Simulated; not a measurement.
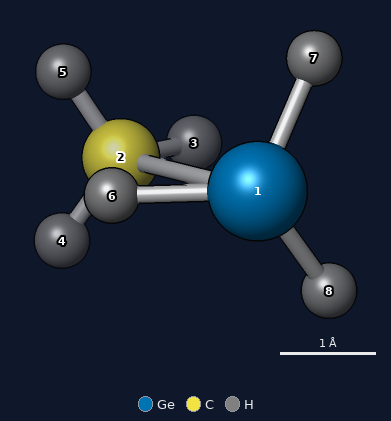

Fig. 1: The input geometry (ball-and-stick view, seen at a tilt; atoms are numbered from 1 in the order of the input). Sticks mark near contacts. Bond lengths as drawn: C–Ge 2.37 Å, C–H 1.09 to 1.10 Å and Ge–H 1.55 Å.

# Run report: CH$_{6}$Ge, molecular dynamics (part 1 of 4)

System: CH$_{6}$Ge.
Method: RKS B3LYP/def2-SVP.

It belongs to a series of runs on one base structure; here: dynamics from the highest image of the converged band. Figures and captions count atoms from 1; the log counts them from 0 in places.

**Output**
```
Engine: dft, aarch64-unknown-linux-gnu
Functional definition: B3LYP
  parameter a0 = 0.2
  parameter ax = 0.72
  parameter ac = 0.81
  exchange = (1 - a0 - ax)*slater_x + ax*b88_x + a0*exact_x
  correlation = (1 - ac)*vwn_rpa_c + ac*lyp_c
840 factors; integrals over basis functions are off by at most 3.0e-4 eV
mean field evaluation 1: about -57636.9913 eV, gradient 5.1e1 eV
mean field evaluation 2: about -57623.1775 eV, gradient 7.7e1 eV
mean field evaluation 4: about -57643.7354 eV, gradient 5.0e0 eV
mean field evaluation 8: about -57643.8489 eV, gradient 7.8e-2 eV
mean field -57643.84893602 eV, -2118.3723759947 hartree, gradient 4.0e-5 eV, S^2 0.000000; 0 other end points of the search recorded, 0 dependent functions left out
the calculation of the forces begins
reference -57643.84916255 eV, -2118.3723843193 hartree; 22, 22 occupied and 54, 54 virtual orbitals, 840 factors
md step     0: t =     0.00 fs  T =   100.0 K  F+E_penalty+E_count = -57643.84893602 eV  E_kin = 0.077556 eV  conserved = -57643.77138002 eV  (23 SCF iters)
these checks for a lower state are left out or cut short: starts, cluster_reference, orbital_swaps, neighbouring_geometries, increment
840 factors; integrals over basis functions are off by at most 2.9e-4 eV
mean field evaluation 16: about -57643.8426 eV, gradient 7.6e-4 eV
mean field -57643.84726855 eV, -2118.3723147163 hartree, gradient 2.7e-5 eV, S^2 0.000000; 0 other end points of the search recorded, 0 dependent functions left out
the calculation of the forces begins
reference -57643.84749514 eV, -2118.3723230432 hartree; 22, 22 occupied and 54, 54 virtual orbitals, 840 factors
md step     1: t =     0.50 fs  T =    97.9 K  F+E_penalty+E_count = -57643.84726855 eV  E_kin = 0.075913 eV  conserved = -57643.77135564 eV  (25 SCF iters)
[... from here on the SCF iterations and repeated set-up lines of each step are left out, up to the last step ...]
md step     2: t =     1.00 fs  T =    92.3 K  F+E_penalty+E_count = -57643.84284377 eV  E_kin = 0.071558 eV  conserved = -57643.77128549 eV  (23 SCF iters)
md step     3: t =     1.50 fs  T =    84.6 K  F+E_penalty+E_count = -57643.83676775 eV  E_kin = 0.065578 eV  conserved = -57643.77119002 eV  (22 SCF iters)
md step     4: t =     2.00 fs  T =    76.6 K  F+E_penalty+E_count = -57643.83053496 eV  E_kin = 0.059434 eV  conserved = -57643.77110052 eV  (22 SCF iters)
md step     5: t =     2.50 fs  T =    70.3 K  F+E_penalty+E_count = -57643.82554526 eV  E_kin = 0.054500 eV  conserved = -57643.77104562 eV  (22 SCF iters)
md step     6: t =     3.00 fs  T =    66.6 K  F+E_penalty+E_count = -57643.82265803 eV  E_kin = 0.051618 eV  conserved = -57643.77103981 eV  (22 SCF iters)
md step     7: t =     3.50 fs  T =    65.6 K  F+E_penalty+E_count = -57643.82197585 eV  E_kin = 0.050900 eV  conserved = -57643.77107546 eV  (22 SCF iters)
md step     8: t =     4.00 fs  T =    66.8 K  F+E_penalty+E_count = -57643.82295532 eV  E_kin = 0.051826 eV  conserved = -57643.77112904 eV  (22 SCF iters)
md step     9: t =     4.50 fs  T =    69.1 K  F+E_penalty+E_count = -57643.82476520 eV  E_kin = 0.053592 eV  conserved = -57643.77117337 eV  (22 SCF iters)
md step    10: t =     5.00 fs  T =    71.6 K  F+E_penalty+E_count = -57643.82670461 eV  E_kin = 0.055515 eV  conserved = -57643.77118993 eV  (23 SCF iters)
md step    11: t =     5.50 fs  T =    73.9 K  F+E_penalty+E_count = -57643.82849536 eV  E_kin = 0.057321 eV  conserved = -57643.77117440 eV  (23 SCF iters)
md step    12: t =     6.00 fs  T =    76.4 K  F+E_penalty+E_count = -57643.83035868 eV  E_kin = 0.059224 eV  conserved = -57643.77113498 eV  (23 SCF iters)
md step    13: t =     6.50 fs  T =    79.7 K  F+E_penalty+E_count = -57643.83289738 eV  E_kin = 0.061811 eV  conserved = -57643.77108593 eV  (23 SCF iters)
md step    14: t =     7.00 fs  T =    84.9 K  F+E_penalty+E_count = -57643.83687362 eV  E_kin = 0.065832 eV  conserved = -57643.77104191 eV  (23 SCF iters)
md step    15: t =     7.50 fs  T =    92.8 K  F+E_penalty+E_count = -57643.84298043 eV  E_kin = 0.071968 eV  conserved = -57643.77101272 eV  (23 SCF iters)
md step    16: t =     8.00 fs  T =   104.0 K  F+E_penalty+E_count = -57643.85168444 eV  E_kin = 0.080684 eV  conserved = -57643.77100093 eV  (25 SCF iters)
md step    17: t =     8.50 fs  T =   118.9 K  F+E_penalty+E_count = -57643.86318147 eV  E_kin = 0.092180 eV  conserved = -57643.77100180 eV  (24 SCF iters)
md step    18: t =     9.00 fs  T =   137.3 K  F+E_penalty+E_count = -57643.87747400 eV  E_kin = 0.106470 eV  conserved = -57643.77100393 eV  (24 SCF iters)
md step    19: t =     9.50 fs  T =   159.3 K  F+E_penalty+E_count = -57643.89455726 eV  E_kin = 0.123566 eV  conserved = -57643.77099094 eV  (24 SCF iters)
md step    20: t =    10.00 fs  T =   185.3 K  F+E_penalty+E_count = -57643.91467842 eV  E_kin = 0.143732 eV  conserved = -57643.77094618 eV  (24 SCF iters)
md step    21: t =    10.50 fs  T =   216.3 K  F+E_penalty+E_count = -57643.93860288 eV  E_kin = 0.167744 eV  conserved = -57643.77085856 eV  (24 SCF iters)
md step    22: t =    11.00 fs  T =   254.1 K  F+E_penalty+E_count = -57643.96779348 eV  E_kin = 0.197063 eV  conserved = -57643.77073031 eV  (24 SCF iters)
md step    23: t =    11.50 fs  T =   301.5 K  F+E_penalty+E_count = -57644.00438324 eV  E_kin = 0.233798 eV  conserved = -57643.77058525 eV  (24 SCF iters)
md step    24: t =    12.00 fs  T =   361.5 K  F+E_penalty+E_count = -57644.05082302 eV  E_kin = 0.280348 eV  conserved = -57643.77047500 eV  (23 SCF iters)
md step    25: t =    12.50 fs  T =   436.6 K  F+E_penalty+E_count = -57644.10912626 eV  E_kin = 0.338646 eV  conserved = -57643.77048074 eV  (23 SCF iters)
md step    26: t =    13.00 fs  T =   527.4 K  F+E_penalty+E_count = -57644.17970507 eV  E_kin = 0.408997 eV  conserved = -57643.77070777 eV  (24 SCF iters)
md step    27: t =    13.50 fs  T =   630.0 K  F+E_penalty+E_count = -57644.25988490 eV  E_kin = 0.488606 eV  conserved = -57643.77127849 eV  (23 SCF iters)
md step    28: t =    14.00 fs  T =   734.9 K  F+E_penalty+E_count = -57644.34228501 eV  E_kin = 0.569986 eV  conserved = -57643.77229866 eV  (23 SCF iters)
md step    29: t =    14.50 fs  T =   825.0 K  F+E_penalty+E_count = -57644.41360719 eV  E_kin = 0.639841 eV  conserved = -57643.77376638 eV  (23 SCF iters)
md step    30: t =    15.00 fs  T =   876.6 K  F+E_penalty+E_count = -57644.45523463 eV  E_kin = 0.679849 eV  conserved = -57643.77538526 eV  (23 SCF iters)
md step    31: t =    15.50 fs  T =   866.4 K  F+E_penalty+E_count = -57644.44832339 eV  E_kin = 0.671977 eV  conserved = -57643.77634662 eV  (23 SCF iters)
md step    32: t =    16.00 fs  T =   787.3 K  F+E_penalty+E_count = -57644.38602853 eV  E_kin = 0.610574 eV  conserved = -57643.77545442 eV  (23 SCF iters)
md step    33: t =    16.50 fs  T =   667.4 K  F+E_penalty+E_count = -57644.28980520 eV  E_kin = 0.517598 eV  conserved = -57643.77220710 eV  (23 SCF iters)
md step    34: t =    17.00 fs  T =   574.0 K  F+E_penalty+E_count = -57644.21358506 eV  E_kin = 0.445207 eV  conserved = -57643.76837851 eV  (24 SCF iters)
md step    35: t =    17.50 fs  T =   578.1 K  F+E_penalty+E_count = -57644.21572563 eV  E_kin = 0.448381 eV  conserved = -57643.76734438 eV  (24 SCF iters)
md step    36: t =    18.00 fs  T =   697.9 K  F+E_penalty+E_count = -57644.31146820 eV  E_kin = 0.541253 eV  conserved = -57643.77021539 eV  (24 SCF iters)
md step    37: t =    18.50 fs  T =   881.4 K  F+E_penalty+E_count = -57644.45791477 eV  E_kin = 0.683603 eV  conserved = -57643.77431163 eV  (23 SCF iters)
md step    38: t =    19.00 fs  T =  1050.2 K  F+E_penalty+E_count = -57644.59109587 eV  E_kin = 0.814457 eV  conserved = -57643.77663902 eV  (23 SCF iters)
md step    39: t =    19.50 fs  T =  1151.7 K  F+E_penalty+E_count = -57644.66983995 eV  E_kin = 0.893226 eV  conserved = -57643.77661395 eV  (23 SCF iters)
md step    40: t =    20.00 fs  T =  1176.3 K  F+E_penalty+E_count = -57644.68753185 eV  E_kin = 0.912264 eV  conserved = -57643.77526825 eV  (24 SCF iters)
md step    41: t =    20.50 fs  T =  1141.9 K  F+E_penalty+E_count = -57644.65929007 eV  E_kin = 0.885616 eV  conserved = -57643.77367359 eV  (23 SCF iters)
md step    42: t =    21.00 fs  T =  1075.3 K  F+E_penalty+E_count = -57644.60635728 eV  E_kin = 0.833991 eV  conserved = -57643.77236595 eV  (24 SCF iters)
md step    43: t =    21.50 fs  T =  1000.4 K  F+E_penalty+E_count = -57644.54736650 eV  E_kin = 0.775901 eV  conserved = -57643.77146536 eV  (24 SCF iters)
md step    44: t =    22.00 fs  T =   934.6 K  F+E_penalty+E_count = -57644.49572583 eV  E_kin = 0.724810 eV  conserved = -57643.77091623 eV  (24 SCF iters)
md step    45: t =    22.50 fs  T =   888.7 K  F+E_penalty+E_count = -57644.45989107 eV  E_kin = 0.689261 eV  conserved = -57643.77062999 eV  (24 SCF iters)
md step    46: t =    23.00 fs  T =   868.9 K  F+E_penalty+E_count = -57644.44437910 eV  E_kin = 0.673846 eV  conserved = -57643.77053336 eV  (25 SCF iters)
md step    47: t =    23.50 fs  T =   877.0 K  F+E_penalty+E_count = -57644.45072359 eV  E_kin = 0.680155 eV  conserved = -57643.77056897 eV  (25 SCF iters)
md step    48: t =    24.00 fs  T =   912.4 K  F+E_penalty+E_count = -57644.47829374 eV  E_kin = 0.707606 eV  conserved = -57643.77068772 eV  (25 SCF iters)
md step    49: t =    24.50 fs  T =   972.4 K  F+E_penalty+E_count = -57644.52503814 eV  E_kin = 0.754185 eV  conserved = -57643.77085298 eV  (24 SCF iters)
md step    50: t =    25.00 fs  T =  1053.5 K  F+E_penalty+E_count = -57644.58807616 eV  E_kin = 0.817022 eV  conserved = -57643.77105404 eV  (24 SCF iters)
md step    51: t =    25.50 fs  T =  1150.9 K  F+E_penalty+E_count = -57644.66392866 eV  E_kin = 0.892608 eV  conserved = -57643.77132030 eV  (24 SCF iters)
md step    52: t =    26.00 fs  T =  1259.0 K  F+E_penalty+E_count = -57644.74817800 eV  E_kin = 0.976455 eV  conserved = -57643.77172337 eV  (24 SCF iters)
md step    53: t =    26.50 fs  T =  1369.5 K  F+E_penalty+E_count = -57644.83451512 eV  E_kin = 1.062151 eV  conserved = -57643.77236419 eV  (24 SCF iters)
md step    54: t =    27.00 fs  T =  1470.0 K  F+E_penalty+E_count = -57644.91342817 eV  E_kin = 1.140110 eV  conserved = -57643.77331835 eV  (23 SCF iters)
md step    55: t =    27.50 fs  T =  1543.2 K  F+E_penalty+E_count = -57644.97136999 eV  E_kin = 1.196843 eV  conserved = -57643.77452655 eV  (23 SCF iters)
md step    56: t =    28.00 fs  T =  1568.5 K  F+E_penalty+E_count = -57644.99210380 eV  E_kin = 1.216487 eV  conserved = -57643.77561663 eV  (23 SCF iters)
md step    57: t =    28.50 fs  T =  1530.4 K  F+E_penalty+E_count = -57644.96269210 eV  E_kin = 1.186899 eV  conserved = -57643.77579297 eV  (23 SCF iters)
md step    58: t =    29.00 fs  T =  1432.5 K  F+E_penalty+E_count = -57644.88513209 eV  E_kin = 1.110951 eV  conserved = -57643.77418075 eV  (23 SCF iters)
md step    59: t =    29.50 fs  T =  1311.0 K  F+E_penalty+E_count = -57644.78772388 eV  E_kin = 1.016788 eV  conserved = -57643.77093546 eV  (23 SCF iters)
md step    60: t =    30.00 fs  T =  1228.0 K  F+E_penalty+E_count = -57644.72054417 eV  E_kin = 0.952424 eV  conserved = -57643.76812025 eV  (24 SCF iters)
md step    61: t =    30.50 fs  T =  1233.7 K  F+E_penalty+E_count = -57644.72501162 eV  E_kin = 0.956802 eV  conserved = -57643.76820954 eV  (23 SCF iters)
md step    62: t =    31.00 fs  T =  1326.2 K  F+E_penalty+E_count = -57644.79970360 eV  E_kin = 1.028565 eV  conserved = -57643.77113883 eV  (24 SCF iters)
md step    63: t =    31.50 fs  T =  1453.0 K  F+E_penalty+E_count = -57644.90124872 eV  E_kin = 1.126873 eV  conserved = -57643.77437538 eV  (24 SCF iters)
md step    64: t =    32.00 fs  T =  1551.9 K  F+E_penalty+E_count = -57644.97948624 eV  E_kin = 1.203599 eV  conserved = -57643.77588734 eV  (24 SCF iters)
md step    65: t =    32.50 fs  T =  1588.8 K  F+E_penalty+E_count = -57645.00773373 eV  E_kin = 1.232178 eV  conserved = -57643.77555581 eV  (23 SCF iters)
md step    66: t =    33.00 fs  T =  1563.5 K  F+E_penalty+E_count = -57644.98684681 eV  E_kin = 1.212566 eV  conserved = -57643.77428102 eV  (24 SCF iters)
md step    67: t =    33.50 fs  T =  1496.3 K  F+E_penalty+E_count = -57644.93332755 eV  E_kin = 1.160436 eV  conserved = -57643.77289132 eV  (24 SCF iters)
md step    68: t =    34.00 fs  T =  1412.2 K  F+E_penalty+E_count = -57644.86700379 eV  E_kin = 1.095212 eV  conserved = -57643.77179187 eV  (24 SCF iters)
md step    69: t =    34.50 fs  T =  1332.4 K  F+E_penalty+E_count = -57644.80437617 eV  E_kin = 1.033319 eV  conserved = -57643.77105699 eV  (24 SCF iters)
md step    70: t =    35.00 fs  T =  1271.7 K  F+E_penalty+E_count = -57644.75688272 eV  E_kin = 0.986265 eV  conserved = -57643.77061774 eV  (24 SCF iters)
md step    71: t =    35.50 fs  T =  1239.3 K  F+E_penalty+E_count = -57644.73156036 eV  E_kin = 0.961175 eV  conserved = -57643.77038576 eV  (24 SCF iters)
md step    72: t =    36.00 fs  T =  1240.2 K  F+E_penalty+E_count = -57644.73217337 eV  E_kin = 0.961855 eV  conserved = -57643.77031886 eV  (24 SCF iters)
md step    73: t =    36.50 fs  T =  1275.7 K  F+E_penalty+E_count = -57644.75978262 eV  E_kin = 0.989347 eV  conserved = -57643.77043600 eV  (24 SCF iters)
md step    74: t =    37.00 fs  T =  1343.1 K  F+E_penalty+E_count = -57644.81245799 eV  E_kin = 1.041647 eV  conserved = -57643.77081121 eV  (24 SCF iters)
md step    75: t =    37.50 fs  T =  1434.7 K  F+E_penalty+E_count = -57644.88423303 eV  E_kin = 1.112681 eV  conserved = -57643.77155191 eV  (24 SCF iters)
md step    76: t =    38.00 fs  T =  1535.6 K  F+E_penalty+E_count = -57644.96368651 eV  E_kin = 1.190938 eV  conserved = -57643.77274811 eV  (25 SCF iters)
md step    77: t =    38.50 fs  T =  1622.9 K  F+E_penalty+E_count = -57645.03300406 eV  E_kin = 1.258644 eV  conserved = -57643.77436028 eV  (23 SCF iters)
md step    78: t =    39.00 fs  T =  1667.5 K  F+E_penalty+E_count = -57645.06929459 eV  E_kin = 1.293278 eV  conserved = -57643.77601672 eV  (23 SCF iters)
md step    79: t =    39.50 fs  T =  1643.0 K  F+E_penalty+E_count = -57645.05107283 eV  E_kin = 1.274261 eV  conserved = -57643.77681207 eV  (23 SCF iters)
md step    80: t =    40.00 fs  T =  1542.9 K  F+E_penalty+E_count = -57644.97215634 eV  E_kin = 1.196618 eV  conserved = -57643.77553836 eV  (23 SCF iters)
md step    81: t =    40.50 fs  T =  1400.6 K  F+E_penalty+E_count = -57644.85817496 eV  E_kin = 1.086246 eV  conserved = -57643.77192881 eV  (23 SCF iters)
md step    82: t =    41.00 fs  T =  1288.2 K  F+E_penalty+E_count = -57644.76721957 eV  E_kin = 0.999058 eV  conserved = -57643.76816203 eV  (24 SCF iters)
md step    83: t =    41.50 fs  T =  1274.5 K  F+E_penalty+E_count = -57644.75608875 eV  E_kin = 0.988443 eV  conserved = -57643.76764605 eV  (24 SCF iters)
md step    84: t =    42.00 fs  T =  1368.6 K  F+E_penalty+E_count = -57644.83234327 eV  E_kin = 1.061403 eV  conserved = -57643.77094010 eV  (23 SCF iters)
md step    85: t =    42.50 fs  T =  1510.9 K  F+E_penalty+E_count = -57644.94676831 eV  E_kin = 1.171819 eV  conserved = -57643.77494962 eV  (23 SCF iters)
md step    86: t =    43.00 fs  T =  1624.2 K  F+E_penalty+E_count = -57645.03651337 eV  E_kin = 1.259676 eV  conserved = -57643.77683760 eV  (23 SCF iters)
md step    87: t =    43.50 fs  T =  1664.6 K  F+E_penalty+E_count = -57645.06735426 eV  E_kin = 1.291000 eV  conserved = -57643.77635425 eV  (23 SCF iters)
md step    88: t =    44.00 fs  T =  1632.3 K  F+E_penalty+E_count = -57645.04062567 eV  E_kin = 1.265908 eV  conserved = -57643.77471762 eV  (24 SCF iters)
md step    89: t =    44.50 fs  T =  1552.6 K  F+E_penalty+E_count = -57644.97715736 eV  E_kin = 1.204113 eV  conserved = -57643.77304479 eV  (25 SCF iters)
md step    90: t =    45.00 fs  T =  1455.4 K  F+E_penalty+E_count = -57644.90058701 eV  E_kin = 1.128758 eV  conserved = -57643.77182915 eV  (25 SCF iters)
md step    91: t =    45.50 fs  T =  1364.1 K  F+E_penalty+E_count = -57644.82905387 eV  E_kin = 1.057954 eV  conserved = -57643.77109967 eV  (25 SCF iters)
md step    92: t =    46.00 fs  T =  1293.5 K  F+E_penalty+E_count = -57644.77392063 eV  E_kin = 1.003219 eV  conserved = -57643.77070199 eV  (23 SCF iters)
md step    93: t =    46.50 fs  T =  1252.1 K  F+E_penalty+E_count = -57644.74159141 eV  E_kin = 0.971102 eV  conserved = -57643.77048988 eV  (23 SCF iters)
md step    94: t =    47.00 fs  T =  1244.4 K  F+E_penalty+E_count = -57644.73549563 eV  E_kin = 0.965093 eV  conserved = -57643.77040253 eV  (23 SCF iters)
md step    95: t =    47.50 fs  T =  1272.0 K  F+E_penalty+E_count = -57644.75694262 eV  E_kin = 0.986474 eV  conserved = -57643.77046844 eV  (23 SCF iters)
md step    96: t =    48.00 fs  T =  1333.1 K  F+E_penalty+E_count = -57644.80471033 eV  E_kin = 1.033935 eV  conserved = -57643.77077538 eV  (23 SCF iters)
md step    97: t =    48.50 fs  T =  1421.4 K  F+E_penalty+E_count = -57644.87378652 eV  E_kin = 1.102356 eV  conserved = -57643.77143096 eV  (23 SCF iters)
md step    98: t =    49.00 fs  T =  1523.3 K  F+E_penalty+E_count = -57644.95390125 eV  E_kin = 1.181394 eV  conserved = -57643.77250693 eV  (23 SCF iters)
md step    99: t =    49.50 fs  T =  1618.0 K  F+E_penalty+E_count = -57645.02877705 eV  E_kin = 1.254843 eV  conserved = -57643.77393433 eV  (23 SCF iters)
md step   100: t =    50.00 fs  T =  1679.2 K  F+E_penalty+E_count = -57645.07765867 eV  E_kin = 1.302300 eV  conserved = -57643.77535821 eV  (23 SCF iters)
md step   101: t =    50.50 fs  T =  1682.9 K  F+E_penalty+E_count = -57645.08123943 eV  E_kin = 1.305218 eV  conserved = -57643.77602159 eV  (24 SCF iters)
md step   102: t =    51.00 fs  T =  1622.1 K  F+E_penalty+E_count = -57645.03306739 eV  E_kin = 1.258041 eV  conserved = -57643.77502650 eV  (23 SCF iters)
md step   103: t =    51.50 fs  T =  1520.8 K  F+E_penalty+E_count = -57644.95173944 eV  E_kin = 1.179454 eV  conserved = -57643.77228501 eV  (23 SCF iters)
md step   104: t =    52.00 fs  T =  1432.0 K  F+E_penalty+E_count = -57644.88009966 eV  E_kin = 1.110631 eV  conserved = -57643.76946911 eV  (23 SCF iters)
md step   105: t =    52.50 fs  T =  1406.7 K  F+E_penalty+E_count = -57644.85997290 eV  E_kin = 1.090980 eV  conserved = -57643.76899241 eV  (23 SCF iters)
md step   106: t =    53.00 fs  T =  1453.4 K  F+E_penalty+E_count = -57644.89844334 eV  E_kin = 1.127212 eV  conserved = -57643.77123164 eV  (22 SCF iters)
md step   107: t =    53.50 fs  T =  1532.7 K  F+E_penalty+E_count = -57644.96274721 eV  E_kin = 1.188728 eV  conserved = -57643.77401904 eV  (22 SCF iters)
md step   108: t =    54.00 fs  T =  1592.4 K  F+E_penalty+E_count = -57645.01026335 eV  E_kin = 1.234968 eV  conserved = -57643.77529575 eV  (22 SCF iters)
md step   109: t =    54.50 fs  T =  1603.7 K  F+E_penalty+E_count = -57645.01862573 eV  E_kin = 1.243777 eV  conserved = -57643.77484884 eV  (22 SCF iters)
md step   110: t =    55.00 fs  T =  1569.5 K  F+E_penalty+E_count = -57644.99083390 eV  E_kin = 1.217218 eV  conserved = -57643.77361560 eV  (22 SCF iters)
md step   111: t =    55.50 fs  T =  1509.1 K  F+E_penalty+E_count = -57644.94289375 eV  E_kin = 1.170427 eV  conserved = -57643.77246702 eV  (23 SCF iters)
md step   112: t =    56.00 fs  T =  1443.2 K  F+E_penalty+E_count = -57644.89099086 eV  E_kin = 1.119251 eV  conserved = -57643.77173944 eV  (23 SCF iters)
md step   113: t =    56.50 fs  T =  1385.5 K  F+E_penalty+E_count = -57644.84588652 eV  E_kin = 1.074517 eV  conserved = -57643.77136976 eV  (23 SCF iters)
```

Run time: the B3LYP/def2-SVP dynamics run behind this (8 atoms in its input) needed 5.8 min of wall time on one thread of Arm Neoverse V2, with a peak memory of 0.17 GiB. The command was `dft run input.yaml --threads 1 --pin off --max-ram 2048MiB --backend cpu --events-out ev --progress --plain --runs-dir out`. The host was shared, and the program was a development build.
